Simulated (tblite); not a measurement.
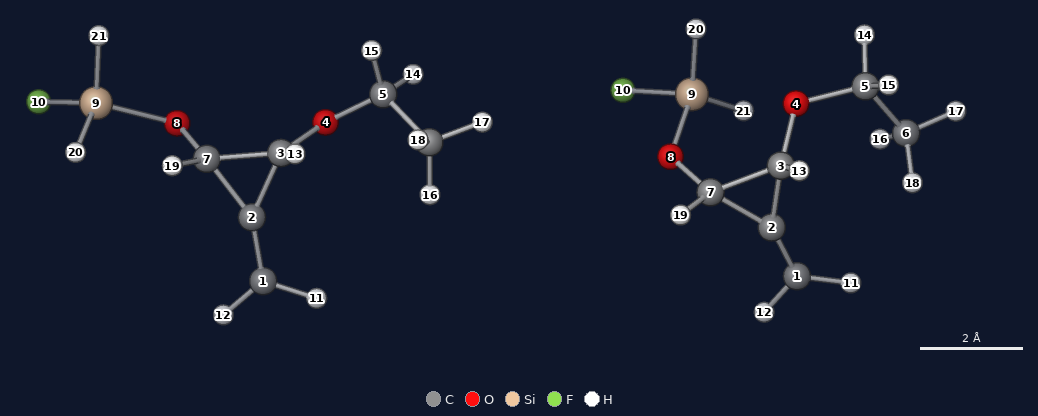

Two geometries of C$_{6}$H$_{11}$FO$_{2}$Si, drawn at one scale. One is the start of a relaxation, the other its converged end. Style: ball-and-stick. Shown face on.

Method: GFN2-xTB geometry optimisation, gas phase in tblite. 

### Which geometry has the lower energy?

The right one is the relaxed one. The energy falls by 37.0 kcal/mol in 239 geometry steps. The atom that moves furthest after the best rigid fit is H21 (3.58 Å). Largest moves by element: H 3.58 Å, Si 1.60 Å, O 1.59 Å, C 1.38 Å, F 1.31 Å. Near-neighbour distances that change, for instance: O4–Si9 4.536 → 2.595 Å, O8–Si9 1.739 → 1.620 Å, Si9–F10 1.657 → 1.609 Å, C3–H13 1.128 → 1.090 Å. Among the angles between lasting bonds that change: C7–O8–Si9 105.6° → 128.3°, O8–Si9–F10 113.1° → 97.8°, H20–Si9–H21 107.3° → 118.1°. Among other motions, torsion angles change about C7–O8 by about 155°, C3–O4 by about 50°, O8–Si9 by about 45°.

The GFN2-xTB geometry optimisation behind this (21 atoms in its input) took 3.6 s of wall time on one thread of Arm Neoverse N1, with a peak memory of 0.18 GiB. The host was shared with other jobs, which can slow a run.
